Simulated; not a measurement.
```xyz
10

Si   -1.3719    0.1220    1.0517
Si    1.9804    0.6036   -0.7451
H     0.8837    1.3212   -1.4407
O    -2.9259    0.1899    1.5764
O    -1.4500   -1.2576    0.1308
H     2.2926    1.2606    0.5455
H     3.1879    0.5792   -1.6100
H     1.5561   -0.8015   -0.4935
H    -3.5244   -0.5064    1.2837
H    -0.6283   -1.5110   -0.2987
```

The product side of a reaction path; geometry: PBE0-D4/def2-TZVP.

The calculation used RKS PBE0-D4/def2-TZVPP.

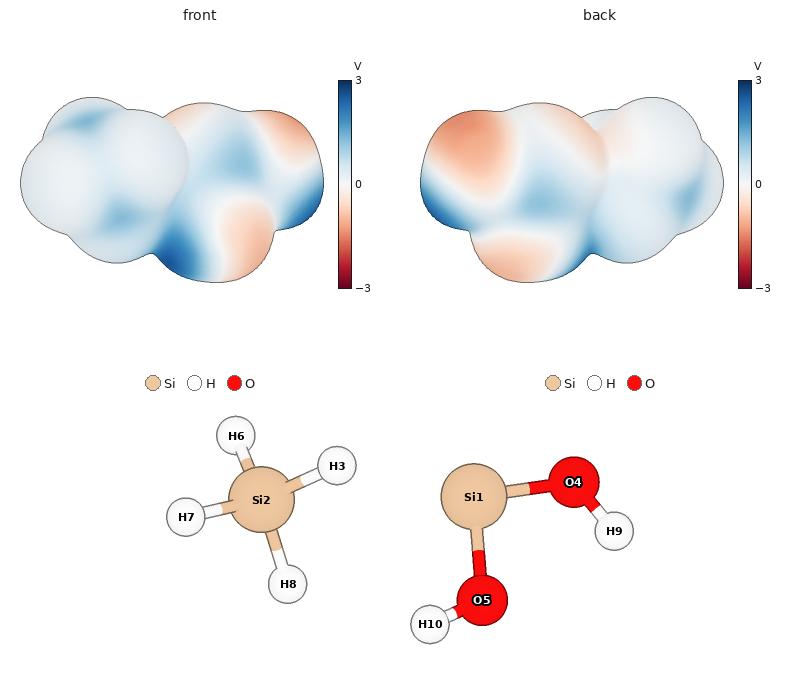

H$_{2}$O$_{2}$Si···SiH$_{4}$. The electrostatic potential painted on the density surface at 0.002 e/bohr³, seen from the front and from behind; the colour scale runs from red (negative) to blue (positive). The bare structure is drawn below in the same view.

Describe the electrostatic potential map.

The most negative region (about −1.3 V) lies over O4, the most positive (about +2.4 V) over H9 and H10. O4 is a likely acceptor of a hydrogen bond.

The PBE0-D4/def2-TZVPP run behind this (10 atoms in its input) needed 2.2 s on 4 threads of Arm Neoverse V1. The command was `dft run in.yaml --threads 4 --pin off --events-out ev --progress --plain --max-ram 9574MiB`. The host was shared with other jobs. The program was a development build.
